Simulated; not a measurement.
## Electronic structure of C₂H₈BFOSi (SMILES CB(O)[SiH](C)F) in real space

```xyz
14

C    -0.0091   -0.2703    2.2452
B     0.4745    0.1631    0.8226
O     1.8019    0.3391    0.4912
Si   -0.7370    0.5392   -0.7619
C    -0.1766   -0.3345   -2.3502
F    -2.3238    0.0025   -0.3808
H    -0.7547    0.4370    2.6313
H    -0.5312   -1.2358    2.1813
H     0.7934   -0.3654    2.9891
H     2.4773    0.1983    1.1789
H    -0.8741    2.0232   -1.0192
H    -0.1758   -1.4211   -2.2198
H     0.8459   -0.0163   -2.5821
H    -0.8238   -0.0882   -3.1969
```

All numbers below come from an electronic-structure code, RKS PBE0/6-31G.

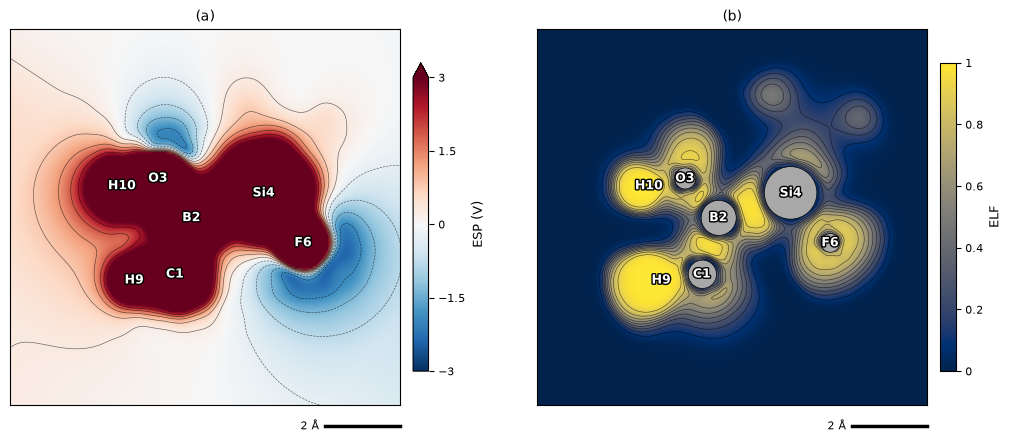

Figure 1. (a) electrostatic potential; (b) electron localisation function on the plane of atoms B2, C1 and H9. Grey discs cover the atomic cores in the ELF map.

Q: Describe what can be read from this map.

A:
- The section cuts through C, B, O, Si, F and H sites.
- B–O (1.38 Å): the ELF peaks at about 0.90 between the atoms; a shared but strongly polarised pair.
- C–B (1.56 Å): the ELF peaks at about 0.95 between the atoms: a shared electron pair.
- Si–F (1.72 Å): the ELF peaks at about 0.85 in the valence shell of F, 0.5 Å from its nucleus, and is about 0.40 at the midpoint.
- Si–B (2.03 Å): the ELF peaks at about 1 between the atoms; a shared electron pair.
- O–H (0.97 Å): the ELF climbs to about 1 towards the hydrogen, as it does in any bond to H; an ordinary covalent bond to hydrogen.
- The ELF also peaks beside F6 and O3, away from the bonds: lone-pair regions.
- In this plane, outside the dense part of the molecule, the potential is most negative (−2.4 V) near F6.

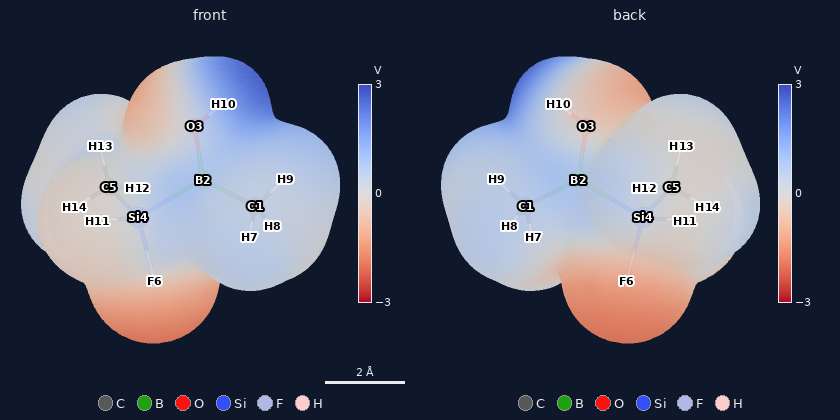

Figure 2. The molecular electrostatic potential painted on the density surface at 0.001 e/bohr³, seen from the front and from behind; the colour scale runs from red (negative) to blue (positive).

Q: Which sites attract a positive test charge, and which a negative one?

A: A positive charge is drawn to the negative regions and a negative charge to the positive ones. The most negative region (about −1.8 V, or −42 kcal/mol for a unit charge) lies over F6, the most positive (about +2.5 V, or +58 kcal/mol for a unit charge) over H10.

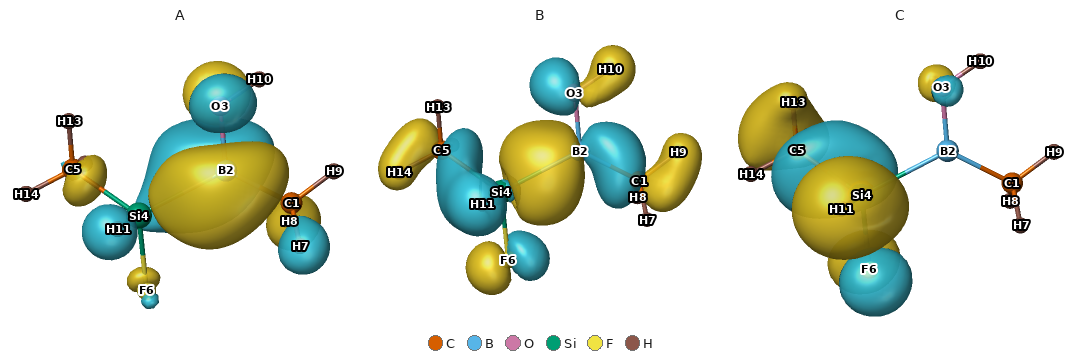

Figure 3. Three frontier orbitals at ±0.1 Å⁻³ᐟ² (yellow and cyan are the two phases), in no order.

Q: Which picture is the HOMO−1, the HOMO and the LUMO?

A: C is the HOMO−1 (−8.67 eV). Its weight (Hirshfeld) is mainly on C5 (about 25 %), F6 (about 25 %), Si4 (about 25 %) and H11 (about 20 %). B is the HOMO (−7.58 eV). By Hirshfeld shares it lies mainly on Si4 (about 25 %), B2 (about 25 %), C1 (about 10 %), F6 (about 10 %), O3 (about 10 %) and C5 (about 5 %). A is the LUMO (−0.48 eV). It lies mainly on B2 (about 45 %), O3 (about 15 %) and C1 (about 10 %).

Q: What is the HOMO–LUMO gap?

A: 7.10 eV between the orbital energies.

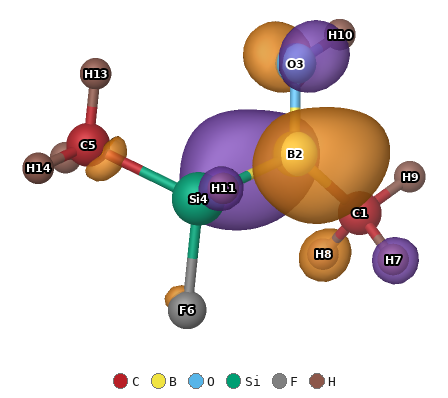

Figure 4. The LUMO at ±0.15 Å⁻³ᐟ² (orange and purple are the two phases), seen at a tilt.

Q: Describe this orbital and give its energy.

A: By Hirshfeld shares it lies mainly on B2 (about 45 %), O3 (about 15 %) and C1 (about 10 %). Its energy is −0.48 eV.

Run time: the PBE0/6-31G relaxation behind this (14 atoms in its input) took 23 s of wall time on one thread of AMD EPYC 9R45 (Zen 5). The command was `dft run input.yaml --threads 1 --pin off --max-ram 2048MiB --backend cpu --events-out ev --progress --plain --runs-dir out`. The host was shared, so the time is rough. The program was a development build.
